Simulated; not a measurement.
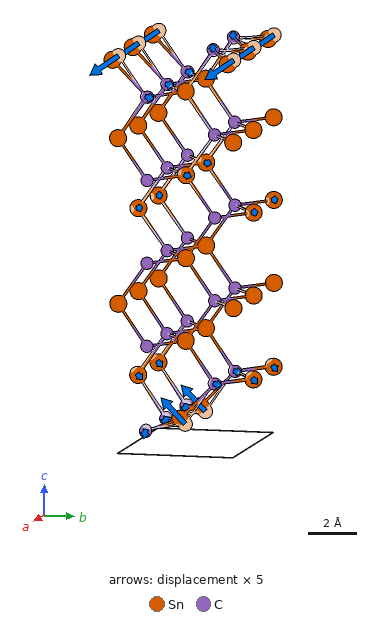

A relaxation of a slab of composition Sn₁₀C₁₀. The starting structure is drawn faded, the final one solid; blue arrows show the displacements, magnified 5 times.

A ball-and-stick model of the 2 × 1 repeat of the cell, outlined in the plane, without the vacuum (origin shifted), seen slightly off an axis.

All numbers below come from DFT, PBEsol, PAW, plane waves.

Input file:
```yaml
crystal:
  lattice:
    - [2.516990, -2.516990, 0.000000]
    - [0.000000, 0.000000, 5.033981]
    - [-20.518845, -20.518845, 0.000000]
  atoms:
    - { symbol: Sn, position: [0.012022, 0.999225, 0.714590] }
    - { symbol: Sn, position: [0.990945, 0.005369, 0.467929] }
    - { symbol: Sn, position: [0.997460, 0.998741, 0.223448] }
    - { symbol: Sn, position: [0.014103, 0.995716, 0.592776] }
    - { symbol: Sn, position: [0.999528, 0.007102, 0.346340] }
    - { symbol: Sn, position: [0.503284, 0.501766, 0.653146] }
    - { symbol: Sn, position: [0.500708, 0.503717, 0.408175] }
    - { symbol: Sn, position: [0.495656, 0.506205, 0.774614] }
    - { symbol: Sn, position: [0.517540, 0.497924, 0.530532] }
    - { symbol: Sn, position: [0.508927, 0.495438, 0.285679] }
    - { symbol: C, position: [0.008460, 0.252383, 0.652621] }
    - { symbol: C, position: [0.002164, 0.250729, 0.407376] }
    - { symbol: C, position: [0.001018, 0.245693, 0.776615] }
    - { symbol: C, position: [0.999549, 0.253043, 0.530896] }
    - { symbol: C, position: [0.002641, 0.243504, 0.285191] }
    - { symbol: C, position: [0.507953, 0.750108, 0.592297] }
    - { symbol: C, position: [0.502148, 0.746400, 0.346866] }
    - { symbol: C, position: [0.498711, 0.743473, 0.715717] }
    - { symbol: C, position: [0.507282, 0.754063, 0.469347] }
    - { symbol: C, position: [0.504275, 0.747659, 0.223654] }
kpoints:
  mp_grid: { grid: [6, 4, 1] }
hamiltonian:
  xc: pbesol
scf:
  occupations: { method: fermi_dirac, width: 0.01 }
relax:
  f_tol: 0.03
  max_steps: 80
  escape_saddle: false
  adjacent_minimum: "off"
output:
  forces: true
  eigenvalues: true
  populations: true
```

Run as
```bash
dft run in.yaml --threads 8 --pin off --max-ram 17100MiB --runs-dir r --events-out ev --progress --plain
```

> Atoms of which element are displaced furthest, and by how much?

Tin: up to 0.31 Å, against 0.09 Å for carbon.

> Describe the change and its energy.

The largest move relative to the layer's centre is that of Sn3, 0.31 Å at 43° to the normal (+c side). Largest moves by element: Sn 0.31 Å, C 0.09 Å. The cell stays as it was. Some distances before and after: Sn8–C13 2.227 → 2.102 Å, Sn3–C20 2.203 → 2.102 Å, Sn8–C18 2.085 → 2.173 Å, Sn5–C15 2.137 → 2.219 Å. Bond angles that change, for instance: Sn3–C15–Sn5 111.6° → 100.0°, Sn6–C18–Sn8 111.2° → 100.0°, Sn3–C20–Sn10 109.8° → 99.1°. The energy falls by 0.996 eV per cell of the calculation in 4 geometry steps. The largest force component goes from 2.6 to 0.0061 eV/Å.

Cost: a run of the PBEsol relaxation behind this (20 atoms in its input) needed 5.1 s on one NVIDIA GB200 GPU, with 8 threads of Arm Neoverse V2. The host was shared with other jobs. The program was a development build.
